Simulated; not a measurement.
**Surface bands of Ge(111)-(1x1)-Tl, T4 site, H below**

Wanted: the surface levels of Ge(111)-(1x1)-Tl, T4 site, H below, and its levels against the vacuum.

Calculated with an electronic-structure code; plane-wave DFT, PBE, built-in PAW, in the first sound run; inputs show where later runs differ.

### 1. Set-up

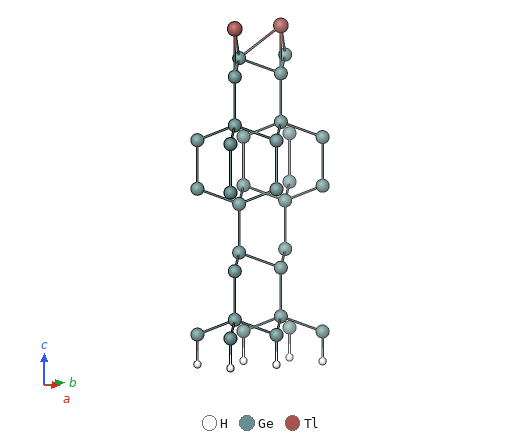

The starting structure, seen from the side, with the c axis up (hydrogen white, germanium teal, thallium brown). 1×2×1 cells are drawn. Some periodic images of atoms are drawn too.

The cell holds 12 atoms: 1 H, 10 Ge and 1 Tl. Cell: a = 4.002 Å, b = 4.002 Å, c = 34.988 Å, α = 90.0°, β = 90.0°, γ = 120.0°. Vacuum lies along c.

### 2. Relaxation

The structure is relaxed first, because levels and dipoles at a surface follow the positions of the outer atoms.

input.yaml

```yaml
crystal:
  lattice:
    - [4.00222438, 0.0, 0.0]
    - [-2.00111219, 3.46602799, 0.0]
    - [0.0, 0.0, 34.9881607254]
  atoms:
    - { symbol: H, position: [0.0, 0.0, 0.257229869] }
    - { symbol: Ge, position: [0.0, 0.0, 0.3001015138] }
    - { symbol: Ge, position: [0.66666667, 0.33333333, 0.3234508587] }
    - { symbol: Ge, position: [0.66666667, 0.33333333, 0.3934988933] }
    - { symbol: Ge, position: [0.33333333, 0.66666667, 0.4168482382] }
    - { symbol: Ge, position: [0.33333333, 0.66666667, 0.4868962727] }
    - { symbol: Ge, position: [0.0, 0.0, 0.5102456176] }
    - { symbol: Ge, position: [0.0, 0.0, 0.5802936522] }
    - { symbol: Ge, position: [0.66666667, 0.33333333, 0.6036429971] }
    - { symbol: Ge, position: [0.66666667, 0.33333333, 0.6736910316] }
    - { symbol: Ge, position: [0.33333333, 0.66666667, 0.6970403765] }
    - { symbol: Tl, position: [0.66666667, 0.33333333, 0.742770131] }
kpoints:
  mp_grid: { grid: [12, 12, 1] }
hamiltonian:
  xc: pbe
scf:
  occupations: { method: fermi_dirac, width: 0.1 }
  convergence: { dr2_threshold: 1.0e-08 }
efield:
  axis: 3
  dipole_correction: true
  ramp_position: 0.97
  ramp_width: 0.06
relax:
  f_tol: 0.01
  max_steps: 60
  constraints: [{ sites: [1, 2, 3, 4] }]
output:
  write_potential: true
  write_density: true
  volumetric_format: npy
```

Run with:

```console
dft run input.yaml --threads 8 --pin off --max-ram 12288MiB --backend cpu --events-out ev --progress --plain --runs-dir out
```

Numbers of over 12 decimals in the logs are rounded to 6 here.

Log:

```text
Engine: dft, aarch64-unknown-linux-gnu
Pseudopotentials: kind: paw
Pseudopotential: H, paw, valence charge 1, recommended cutoff 420 eV (normal), H.paw
Pseudopotential: Ge, paw, valence charge 14, recommended cutoff 420 eV (normal), Ge.paw
Pseudopotential: Tl, paw, valence charge 13, recommended cutoff 420 eV (normal), Tl.paw
Functional definition: PBE
  parameter kappa = 0.804
  parameter beta = 0.066725
  exchange = pbe_x(kappa = kappa, mu = beta*pi^2/3)
  correlation = pbe_c(beta = beta)
Crystal: 12 atoms, lattice volume = 485.350 Å³
Basis set: ecut = 420 eV, 9549 PW (Γ), exchange–correlation on 54×54×480 points (8 copies of the dense FFT grid, shifted against one another)
Bands: 93, of which v1, the nominal top of the filled ones, is band 77 counted from 1 (76 counted from 0)
Symmetry: 6 space group operations
Space group: P3m1 (ITA 156), of the structure as read, at distance tolerance 7.9e-5 Å
k-points: 19 of 144 (time reversal used)
Non-local potential: H, projectors of the file, l = 0: 2, l = 1: 1
Non-local potential: Ge, projectors of the file, l = 0: 2, l = 1: 2, l = 2: 3, l = 3: 1
Non-local potential: Tl, projectors of the file, l = 0: 2, l = 1: 2, l = 2: 2, l = 3: 1
PAW form: soft (Blöchl's): semilocal exchange-correlation on the pseudo side does not see the compensation charge
PAW one-centre angular grid: H, 110 points (default); XC on 64 Gauss nodes
PAW one-centre angular grid: Ge, 590 points (default); XC on 64 Gauss nodes
PAW one-centre angular grid: Tl, 590 points (default); XC on 64 Gauss nodes
Initial density: superposition of atomic densities (neutral atoms: chi_scale 0, normalization atom), corrected by the library's trained network
Initial wavefunctions: pseudopotential atomic-orbital guess
Functional: x = pbe(κ = 0.804, μ = 0.219515), c = pbe(β = 0.066725)
SCF iter   1: F=—  HF=-54407.440757 eV  |F-HF|=—  |Δ(HF+E_count)|=         —  Δρ=1.71e-3  dr2=1.23e-1  ethr=1.77e-3  p=0.013 e·Å  D=4.99e-3 V/Å  ΔV_dip=-0.17 eV  dr2_dipole=6.75e-3  V_vac-E_F(+/−)=3.84/4.02 eV  ⟨swp⟩=6.9  Hψ=6696  notcnv=0  defer=26
efield: sawtooth ramp at fractional position 0.9700 (set: `efield.ramp_position`, or a place that a band, a saddle search or an elastic batch's reference lends), width 0.0600; the density the first Hamiltonian is built on has a dipole p = 0.013 e·Å; the dipole correction subtracts the counter field D = 4.99e-3 V/Å, which shifts the + side's vacuum level by -0.17 eV against the − side's; the planar-averaged density in the ramp window peaks in size at 2.1e-5 e/Å³
preconditioner: auto → LDOS  [metal: Δε(μ)=0.053 eV  Ē_g=21.566 eV  σ=0.100 eV  W_gap=0.13  n_scr=114 (ndim 8)  ℏωp=20.9 eV  f_vac=0.465  D(μ)=1.38/eV (n_scr^D=6)  β→1.0]
SCF iter   2: F=—  HF=-54407.464998 eV  |F-HF|=—  |Δ(HF+E_count)|=   2.42e-2  Δρ=2.07e-3  dr2=3.04e-1  ethr=8.00e-5  p=0.046 e·Å  D=1.71e-2 V/Å  ΔV_dip=-0.60 eV  dr2_dipole=3.22e-2  V_vac-E_F(+/−)=3.89/4.49 eV  ⟨swp⟩=3.9  Hψ=3885  notcnv=0  defer=56
SCF iter   3: F=—  HF=-54407.437482 eV  |F-HF|=—  |Δ(HF+E_count)|=   2.75e-2  Δρ=1.06e-3  dr2=7.12e-2  ethr=8.00e-5  p=-0.021 e·Å  D=-7.76e-3 V/Å  ΔV_dip=0.27 eV  dr2_dipole=1.21e-2  V_vac-E_F(+/−)=3.86/3.59 eV  ⟨swp⟩=3.3  Hψ=3880  notcnv=0  defer=56
SCF iter   4: F=—  HF=-54407.426874 eV  |F-HF|=—  |Δ(HF+E_count)|=   1.06e-2  Δρ=2.13e-4  dr2=2.65e-3  ethr=4.62e-5  p=0.004 e·Å  D=1.53e-3 V/Å  ΔV_dip=-0.05 eV  dr2_dipole=7.16e-4  V_vac-E_F(+/−)=3.85/3.90 eV  ⟨swp⟩=1.5  Hψ=2104  notcnv=0  defer=44
SCF iter   5: F=—  HF=-54407.426568 eV  |F-HF|=—  |Δ(HF+E_count)|=   3.07e-4  Δρ=1.00e-4  dr2=1.93e-4  ethr=1.72e-6  p=0.006 e·Å  D=2.27e-3 V/Å  ΔV_dip=-0.08 eV  dr2_dipole=5.76e-6  V_vac-E_F(+/−)=3.84/3.92 eV  ⟨swp⟩=2.0  Hψ=1945  notcnv=0  defer=44
SCF iter   6: F=—  HF=-54407.426551 eV  |F-HF|=—  |Δ(HF+E_count)|=   1.68e-5  Δρ=4.29e-5  dr2=1.41e-5  ethr=1.25e-7  p=0.007 e·Å  D=2.52e-3 V/Å  ΔV_dip=-0.09 eV  dr2_dipole=1.08e-7  V_vac-E_F(+/−)=3.84/3.93 eV  ⟨swp⟩=2.0  Hψ=2061  notcnv=0  defer=44
SCF iter   7: F=—  HF=-54407.426220 eV  |F-HF|=—  |Δ(HF+E_count)|=   3.31e-4  Δρ=1.43e-5  dr2=2.30e-6  ethr=9.14e-9  p=0.007 e·Å  D=2.52e-3 V/Å  ΔV_dip=-0.09 eV  dr2_dipole=2.43e-7  V_vac-E_F(+/−)=3.83/3.92 eV  ⟨swp⟩=2.4  Hψ=2587  notcnv=0  defer=44
SCF iter   8: F=—  HF=-54407.426281 eV  |F-HF|=—  |Δ(HF+E_count)|=   6.09e-5  Δρ=4.99e-6  dr2=1.42e-7  ethr=1.50e-9  p=0.007 e·Å  D=2.55e-3 V/Å  ΔV_dip=-0.09 eV  dr2_dipole=4.63e-9  V_vac-E_F(+/−)=3.83/3.92 eV  ⟨swp⟩=2.0  Hψ=2086  notcnv=0  defer=45
SCF iter   9: F=—  HF=-54407.426281 eV  |F-HF|=—  |Δ(HF+E_count)|=   1.87e-7  Δρ=1.75e-6  dr2=1.75e-8  ethr=9.25e-11  p=0.007 e·Å  D=2.56e-3 V/Å  ΔV_dip=-0.09 eV  dr2_dipole=5.40e-10  V_vac-E_F(+/−)=3.83/3.92 eV  ⟨swp⟩=2.0  Hψ=3110  notcnv=0  defer=45
SCF iter  10: F=-54407.426281 eV  HF=-54407.426281 eV  |F-HF|=3.02e-9  |Δ(HF+E_count)|=   3.00e-8  Δρ=7.26e-7  dr2=2.86e-9  ethr=6.49e-12  p=0.007 e·Å  D=2.57e-3 V/Å  ΔV_dip=-0.09 eV  dr2_dipole=4.24e-13  V_vac-E_F(+/−)=3.83/3.92 eV  ⟨swp⟩=8.5  Hψ=10413  notcnv=0
SCF 1 converged in 10 iterations: F = -54407.426281 eV  dr2 = 2.86e-9
  greatest PAW one-centre occupation: 0.998 electrons in one spin orbital (limit 2), on the Ge atom at site 9 (counted from 0), in its partial waves of l = 2
relax step   1: F+E_penalty+E_count = -54407.42628107 eV  Δ(F+E_penalty+E_count) = +0.000e0 eV  max|allowed force component| = 5.638e0 eV/Å  Δτ_max = 0.0000 Å  (10 SCF iters, accepted)
Initial density: handed on by an earlier stage of this run
Initial wavefunctions: those handed on with the density
iter 1 solved again at ethr=5.39e-5 eV; its pass at ethr=3.10e-3 eV (dr2=8.30e-2 eV) is discarded
SCF iter   1: F=—  HF=-54408.517584 eV  |F-HF|=—  |Δ(HF+E_count)|=         —  Δρ=3.18e-3  dr2=8.36e-2  ethr=5.39e-5  p=0.007 e·Å  D=2.57e-3 V/Å  ΔV_dip=-0.09 eV  dr2_dipole=2.96e-2  V_vac-E_F(+/−)=3.82/3.91 eV  ⟨swp⟩=2.0  Hψ=6230  notcnv=0  defer=40
efield: sawtooth ramp at fractional position 0.9700 (set: `efield.ramp_position`, or a place that a band, a saddle search or an elastic batch's reference lends), width 0.0600; the density the first Hamiltonian is built on has a dipole p = 0.007 e·Å; the dipole correction subtracts the counter field D = 2.57e-3 V/Å, which shifts the + side's vacuum level by -0.09 eV against the − side's; the planar-averaged density in the ramp window peaks in size at 5.7e-6 e/Å³
preconditioner: auto → LDOS  [metal: Δε(μ)=0.007 eV  Ē_g=21.511 eV  σ=0.100 eV  W_gap=0.02  n_scr=114 (ndim 8)  ℏωp=20.9 eV  f_vac=0.459  D(μ)=1.12/eV (n_scr^D=6)  β→1.0]
[...]
SCF 3 converged in 9 iterations: F = -54408.893319 eV  dr2 = 1.33e-9
relax step   3: F+E_penalty+E_count = -54408.89331874 eV  Δ(F+E_penalty+E_count) = -3.864e-1 eV  max|allowed force component| = 1.056e0 eV/Å  Δτ_max = 0.1945 Å  (9 SCF iters, accepted)
[...]
relax step   4: F+E_penalty+E_count = -54409.03049204 eV  Δ(F+E_penalty+E_count) = -1.372e-1 eV  max|allowed force component| = 4.838e-1 eV/Å  Δτ_max = 0.1944 Å  (9 SCF iters, accepted)
[...]
relax step   5: F+E_penalty+E_count = -54409.10018834 eV  Δ(F+E_penalty+E_count) = -6.970e-2 eV  max|allowed force component| = 2.173e-1 eV/Å  Δτ_max = 0.2000 Å  (9 SCF iters, accepted)
[...]
relax step   6: F+E_penalty+E_count = -54409.12954789 eV  Δ(F+E_penalty+E_count) = -2.936e-2 eV  max|allowed force component| = 4.807e-2 eV/Å  Δτ_max = 0.2000 Å  (9 SCF iters, accepted)
[...]
relax step   7: F+E_penalty+E_count = -54409.13131553 eV  Δ(F+E_penalty+E_count) = -1.768e-3 eV  max|allowed force component| = 3.365e-2 eV/Å  Δτ_max = 0.0616 Å  (8 SCF iters, accepted)
SCF iter   1: F=—  HF=-54409.131617 eV  |F-HF|=—  |Δ(HF+E_count)|=         —  Δρ=7.67e-5  dr2=3.99e-5  ethr=8.69e-8  p=0.077 e·Å  D=2.89e-2 V/Å  ΔV_dip=-1.01 eV  dr2_dipole=1.18e-5  V_vac-E_F(+/−)=3.23/4.24 eV  ⟨swp⟩=2.9  Hψ=2894  notcnv=0  defer=46
efield: sawtooth ramp at fractional position 0.9700 (set: `efield.ramp_position`, or a place that a band, a saddle search or an elastic batch's reference lends), width 0.0600; the density the first Hamiltonian is built on has a dipole p = 0.077 e·Å; the dipole correction subtracts the counter field D = 2.89e-2 V/Å, which shifts the + side's vacuum level by -1.01 eV against the − side's; the planar-averaged density in the ramp window peaks in size at 2.1e-5 e/Å³
preconditioner: auto → LDOS  [metal: Δε(μ)=0.114 eV  Ē_g=21.281 eV  σ=0.100 eV  W_gap=0.26  n_scr=114 (ndim 8)  ℏωp=20.9 eV  f_vac=0.434  D(μ)=0.96/eV (n_scr^D=6)  β→1.0]
SCF iter   2: F=—  HF=-54409.131355 eV  |F-HF|=—  |Δ(HF+E_count)|=   2.62e-4  Δρ=2.24e-5  dr2=1.83e-5  ethr=2.59e-8  p=0.077 e·Å  D=2.88e-2 V/Å  ΔV_dip=-1.01 eV  dr2_dipole=3.43e-6  V_vac-E_F(+/−)=3.23/4.24 eV  ⟨swp⟩=2.0  Hψ=2546  notcnv=0  defer=46
SCF iter   3: F=—  HF=-54409.131351 eV  |F-HF|=—  |Δ(HF+E_count)|=   4.04e-6  Δρ=1.11e-5  dr2=3.70e-6  ethr=1.19e-8  p=0.077 e·Å  D=2.88e-2 V/Å  ΔV_dip=-1.01 eV  dr2_dipole=8.59e-8  V_vac-E_F(+/−)=3.23/4.24 eV  ⟨swp⟩=2.0  Hψ=2246  notcnv=0  defer=46
SCF iter   4: F=—  HF=-54409.131411 eV  |F-HF|=—  |Δ(HF+E_count)|=   5.98e-5  Δρ=2.89e-6  dr2=1.77e-7  ethr=2.40e-9  p=0.077 e·Å  D=2.88e-2 V/Å  ΔV_dip=-1.01 eV  dr2_dipole=9.95e-9  V_vac-E_F(+/−)=3.23/4.24 eV  ⟨swp⟩=2.0  Hψ=2231  notcnv=0  defer=46
SCF iter   5: F=—  HF=-54409.131411 eV  |F-HF|=—  |Δ(HF+E_count)|=   2.91e-8  Δρ=1.09e-6  dr2=2.73e-8  ethr=1.15e-10  p=0.077 e·Å  D=2.88e-2 V/Å  ΔV_dip=-1.01 eV  dr2_dipole=9.82e-10  V_vac-E_F(+/−)=3.23/4.24 eV  ⟨swp⟩=2.1  Hψ=2234  notcnv=0  defer=46
SCF iter   6: F=-54409.131411 eV  HF=-54409.131411 eV  |F-HF|=2.26e-10  |Δ(HF+E_count)|=   2.82e-9  Δρ=3.84e-7  dr2=1.91e-9  ethr=6.49e-12  p=0.077 e·Å  D=2.88e-2 V/Å  ΔV_dip=-1.01 eV  dr2_dipole=3.24e-11  V_vac-E_F(+/−)=3.23/4.24 eV  ⟨swp⟩=8.0  Hψ=9464  notcnv=0
SCF 8 converged in 6 iterations: F = -54409.131411 eV  dr2 = 1.91e-9
relax step   8: F+E_penalty+E_count = -54409.13141065 eV  Δ(F+E_penalty+E_count) = -9.511e-5 eV  max|allowed force component| = 2.620e-3 eV/Å  Δτ_max = 0.0039 Å  (6 SCF iters, accepted)
NSCF: frozen V_eff on 19 k-points
the band table was solved once a step of the walk had ended and its energy, with any forces and stress, was formed, with the checks that follow a solve (8061 applications of the Hamiltonian). They found nothing against the state; the energy, forces and stress were not computed again (output.eigenvalues in the input reference)
WARN: The output density's exchange-correlation potential varies sharply where the density is thin. Do not read a vacuum level from v_tot or v_xc, or from such a field of the output density. On a cell that repeats whose density bears no net charge and no dipole along the vacuum's axis use v_es (v_loc + v_h of the components); under efield.dipole_correction with no amplitude use v_es + v_field, which holds any externa [...]
SCF converged after 6 iterations
Free energy (F): -54409.131411 eV
Harris-Foulkes:  -54409.131411 eV  (|F-HF|=2.26e-10)
Internal energy: -54409.097112 eV  (E = F + TS)
E sigma→0 (E₀):  -54409.114261 eV
Entropy (-TS):   -0.034298 eV (-2.858 meV/atom)
Fermi energy:    2.839336 eV
Dipole field:    D = 0.028780 V/Å  (p = 0.077193 e·Å, saw-weighted, corrected)
Work function:   Φ+ = 3.2343 eV   Φ− = 4.2413 eV
Levels:          The Fermi level and band energies are counted from a zero that moves with the ramp; work functions are not
--- Per-component energies (eV) ---
  E_band       = -2374.880716
  E_kinetic    = 1457.018073
  E_local      = -229251.266122  (includes V_loc(G=0)·N_el)
  E_nonlocal   = 4502.573602
  E_hartree    = 112558.027366
  E_xc         = -993.496980
  E_vxc        = -796.934915  (∫ρ·V_xc dr)
  E_paw        = -30361.056875  (= ΣΔE_a)
  E_vpaw       = -3398.778571  (= ΣTr[D̂ρ^β])
  E_aug_tail   = 0.002000  (compensation charges beyond the density's cutoff)
  E_efield     = 0.001111  (sawtooth field / dipole correction)
  E_vefield    = -3.537414  (∫n·V_field dr)
  E_ewald      = 87679.100715
  E_smearing   = -0.034298  (= −TS)
  E_closure    = 0.000000  (closes the sum)
  Σ components = -54409.131411   (vs F -54409.131411, Δ=0.00e0)
--- Forces (eV/Å), atoms counted from 1 ---
  atom   1  H      0.00000000    -0.00000000    -0.00005639
  atom   2  Ge     0.00000000     0.00000000    -0.01234357
  atom   3  Ge    -0.00000000    -0.00000000    -0.20261007
  atom   4  Ge     0.00000000     0.00000000    -0.06792659
  atom   5  Ge     0.00000000    -0.00000000     0.28321899
  atom   6  Ge     0.00000000     0.00000000     0.00128472
  atom   7  Ge     0.00000000    -0.00000000    -0.00147250
  atom   8  Ge    -0.00000000     0.00000000    -0.00238291
  atom   9  Ge     0.00000000    -0.00000000     0.00175384
  atom  10  Ge     0.00000000     0.00000000    -0.00253096
  atom  11  Ge     0.00000000    -0.00000000     0.00261985
  atom  12  Tl     0.00000000     0.00000000     0.00044561
  max |Σ_I F_I| component: 3.46e-8 eV/Å
--- Band table (eV; the first three rows and the last of 19) ---
  k-point 0: bands = [... 73 lower, 2.5927, 2.5927, 2.8698, 2.8698, 3.1422, 3.2196, 3.4920, 3.7213, ... 12 higher]
  k-point 1: bands = [... 73 lower, 2.1145, 2.4512, 2.6016, 2.7329, 3.9463, 3.9686, 4.2204, 4.2969, ... 12 higher]
  k-point 2: bands = [... 73 lower, 1.7534, 2.1057, 2.3969, 2.4773, 4.1284, 4.4904, 4.6089, 4.7114, ... 12 higher]
  k-point 18: bands = [... 73 lower, 0.3101, 0.3312, 0.4719, 1.1312, 2.9514, 4.2436, 4.4400, 4.7401, ... 12 higher]
--- Relaxed structure (8 steps of the walk, 8 accepted, 0 SCFs on fresh bases) ---
  F+E_penalty+E_count = -54409.13141065 eV   max|allowed force component| = 2.620e-3 eV/Å
  atoms:
    - { symbol: H, position: [-4.865532395779932e-17, 2.7142665171810663e-17, 0.255589] }
    - { symbol: Ge, position: [-4.7287276706707395e-17, 2.775557561562891e-17, 0.3001015138] }
    - { symbol: Ge, position: [0.666667, 0.333333, 0.3234508587] }
    - { symbol: Ge, position: [0.666667, 0.333333, 0.393499] }
    - { symbol: Ge, position: [0.333333, 0.666667, 0.416848] }
    - { symbol: Ge, position: [0.333333, 0.666667, 0.488039] }
    - { symbol: Ge, position: [-4.5244202251049905e-17, 2.867091071854387e-17, 0.512696] }
    - { symbol: Ge, position: [-4.4244865649811516e-17, 2.9118631979121664e-17, 0.583942] }
    - { symbol: Ge, position: [0.666667, 0.333333, 0.608464] }
    - { symbol: Ge, position: [0.666667, 0.333333, 0.679842] }
    - { symbol: Ge, position: [0.333333, 0.666667, 0.708457] }
    - { symbol: Tl, position: [0.666667, 0.333333, 0.772683] }
```

It took 2.6 min on 8 threads of Arm Neoverse N1, shared host; peak memory 2.3 GiB; 20 min of CPU time.

Relaxation path:

```
step  energy less that of the first step (eV)  largest force component (eV/Å)
   1                                   0.0000                          5.6379
   2                                  -1.0806                          2.4326
   3                                  -1.4670                          1.0562
   4                                  -1.6042                          0.4838
   5                                  -1.6739                          0.2173
   6                                  -1.7033                          0.0481
   7                                  -1.7050                          0.0337
   8                                  -1.7051                          0.0026
```

The run keeps the 6 symmetry operations that it works with, so distortions that break them were not tested.

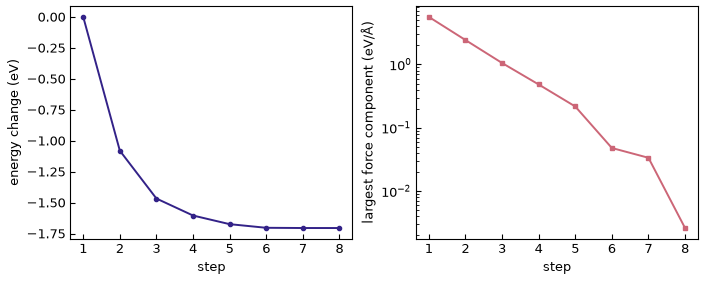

Energy and largest force along the relaxation.

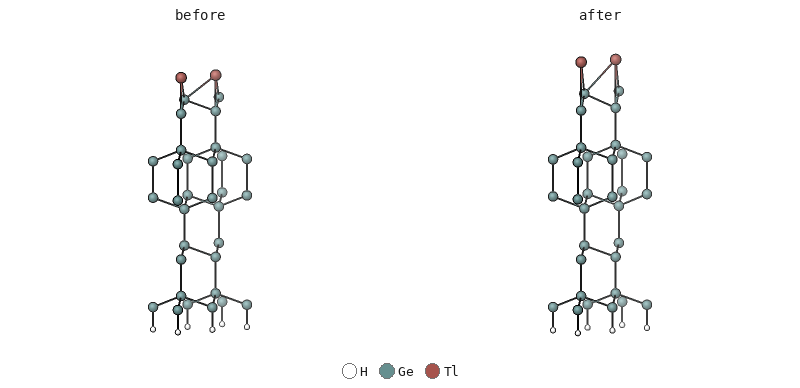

Before and after, at one scale.

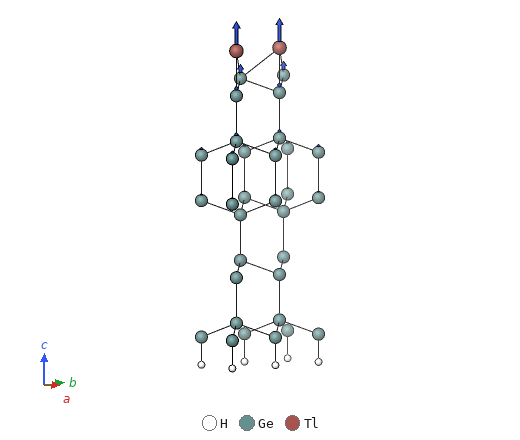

Displacements in the relaxation, exaggerated; the longest in the cell stands for 1.05 Å. 1×2×1 cells are drawn. Some periodic images of atoms are drawn too.

The atoms that moved most (Å):

```
atom     dx     dy      dz  length
Tl12  0.000  0.000   1.047   1.047
Ge11  0.000  0.000   0.399   0.399
Ge10  0.000  0.000   0.215   0.215
 Ge9  0.000  0.000   0.169   0.169
 Ge8  0.000  0.000   0.128   0.128
 Ge7  0.000  0.000   0.086   0.086
  H1  0.000  0.000  -0.057   0.057
 Ge6  0.000  0.000   0.040   0.040
```

Numbers from this step:

- energy at zero smearing: -54409.1143 eV
- work function, upper face: 3.234 eV
- work function, lower face: 4.241 eV
- dipole along the normal: 0.07719 e·Å
- step between the vacuum levels: -1.007 eV

The relaxation took 8 steps and lowered the energy by 1.7 eV; the largest force on the free atoms ends at 0.0026 eV/Å.

The work function of the upper face is 3.23 eV.

[end of part 1 of 3]

[Logs are printed without paths, hosts, clocks, repeated set-up lines and the standing remarks that a program may print on its own settings, such as how far it seeks lower states.]

[Hosts, paths, dates, database ids (printed as entryN), source tags and the programs' standing remarks are cut or masked in the printed files.]

[Maps of the electrostatic potential energy from the program leave out the sawtooth potential of an applied field or a dipole correction, so their vacuum need not be flat; planar profiles and work functions include it.]
